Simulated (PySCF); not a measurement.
## Electronic structure of KH in real space

```xyz
2

K     0.0000    0.0000   -0.0570
H     0.0000    0.0000    2.2040
```

The calculation used PBE0/x2c-TZVPall, spin-free X2C-1e, Gaussian nucleus, at a bond length of 2.261 Å (PySCF).

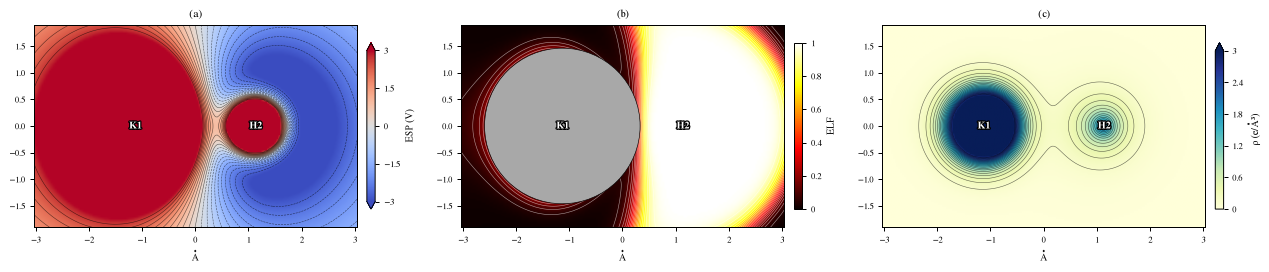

Figure 1. (a) molecular electrostatic potential; (b) electron localisation function; (c) electron density on a plane that holds the molecular axis. Grey discs cover the atomic cores in the ELF map.

> Describe what can be read from this map.

Atoms in the plane: K and H. K–H (2.26 Å): ρ is about 0.26 e/Å³ halfway; the ELF climbs to about 1 towards the hydrogen. In this plane, outside the dense part of the molecule, the potential is most negative (−3.4 V) near H2.

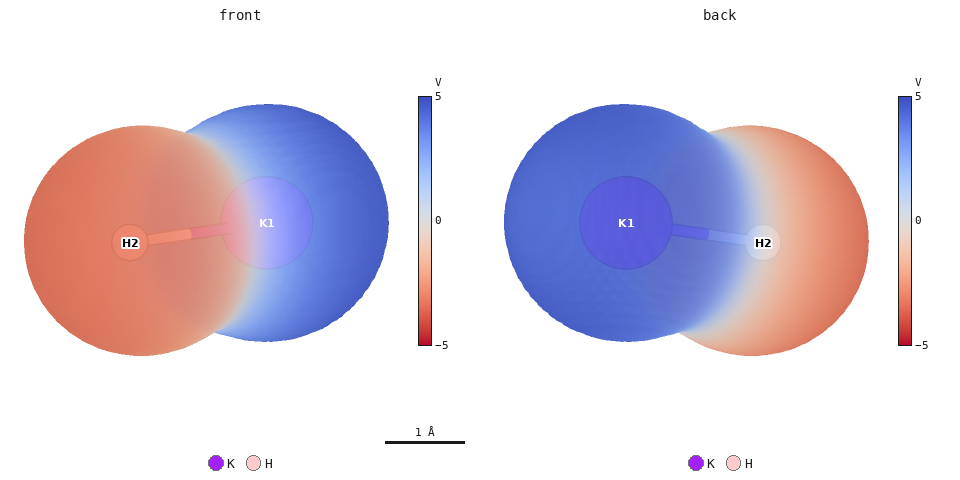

Figure 2. The molecular electrostatic potential painted on the density surface at 0.004 e/bohr³, seen from the front and from behind; red is negative and blue positive.

> Where is the surface potential most negative and most positive?

The most negative region (about −3.3 V) lies over H2, the most positive (about +4.5 V) over K1.
